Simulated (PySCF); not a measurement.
```xyz
18
charge 0, multiplicity 1
Si    2.0982    0.3497    0.7717
C     1.0440   -1.0892    0.1028
C    -0.3918   -0.8010   -0.3132
C    -1.3154   -0.1087    0.7059
C    -1.7269    0.9086   -0.3685
C    -0.6449    0.3500   -1.3045
H     2.2556    1.4203   -0.2153
H     3.4234   -0.1952    1.0775
H     1.5312    0.9087    2.0009
H     1.0208   -1.8726    0.8660
H     1.5638   -1.5211   -0.7574
H    -0.8424   -1.7308   -0.6754
H    -2.1204   -0.7244    1.1041
H    -0.7759    0.3383    1.5368
H    -2.7385    0.7559   -0.7405
H    -1.6110    1.9545   -0.0914
H    -0.9876    0.0506   -2.2937
H     0.2091    1.0128   -1.4175
```

Geometry: an end point of a reaction path computed with GFN2-xTB.

What structure does this define?

It has 18 atoms: 5 carbon, 12 hydrogen and 1 silicon (C5H12Si). As SMILES it reads `[SiH3]CC1CCC1`. Independent rings (smallest set): 1 of 4 members. Among its groups: Si–H bond. Coordination, clear cases only: 1 Si tetrahedral; 1 C tetrahedral.

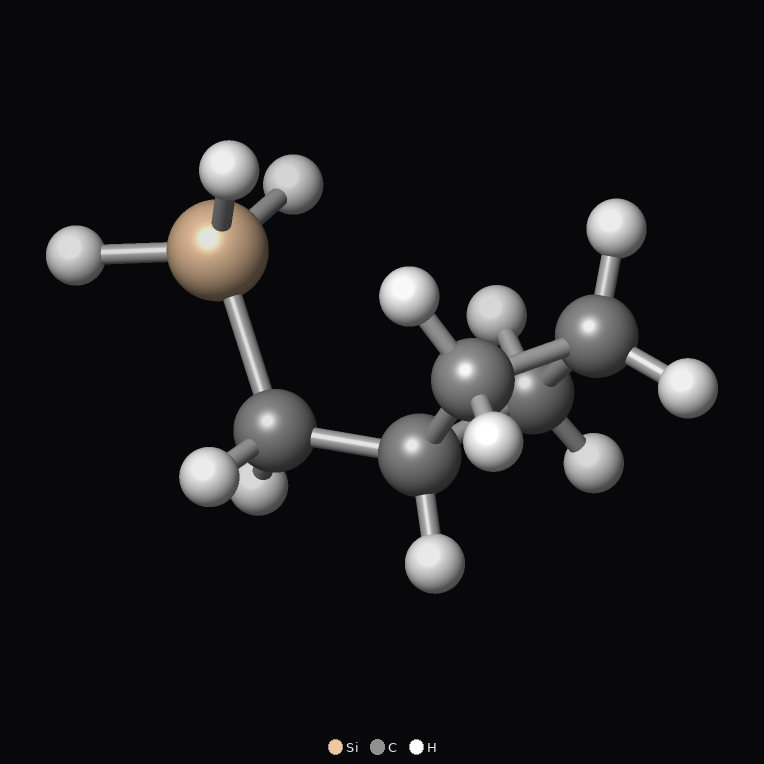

The PBE0/pcSseg-1 NMR shielding run behind this (18 atoms in its input) took 23 s of wall time on one thread of Intel Xeon Platinum 8488C, with a peak memory of 0.8 GiB. The host was shared, so the time is rough.
